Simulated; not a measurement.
# Layer-resolved density of states of Hf₂CS₂ MXene monolayer

The density of states of Hf₂CS₂ MXene monolayer, projected onto the atoms of each layer (PBE-D3(BJ), 18 × 18 k-points in the plane). Symbols along the top name the layers, the dashed line is the Fermi level. The brightest or darkest 1 % of values share one colour.

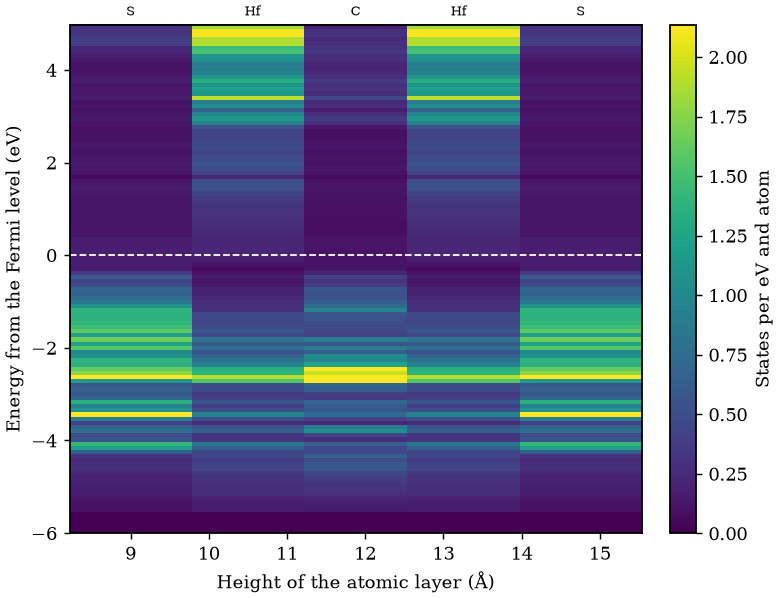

Within 1 eV of the Fermi level the S layers at 9.0 and 14.8 Å have the most states, 0.28 per eV and atom, and several layers, among them the C one at 11.9 Å, the fewest, 0.20. Spin–orbit coupling is left out. The sheet is a model: the run doesn't tell whether it can be made.

Values given without a source come from calculations.

The run (SCF, bands and DOS, PBE-D3(BJ), Hf2CS2, 5 atoms, k-mesh 18×18×1, cutoff 420 eV) took 36 s on 2 threads of Arm Neoverse V2, shared host.
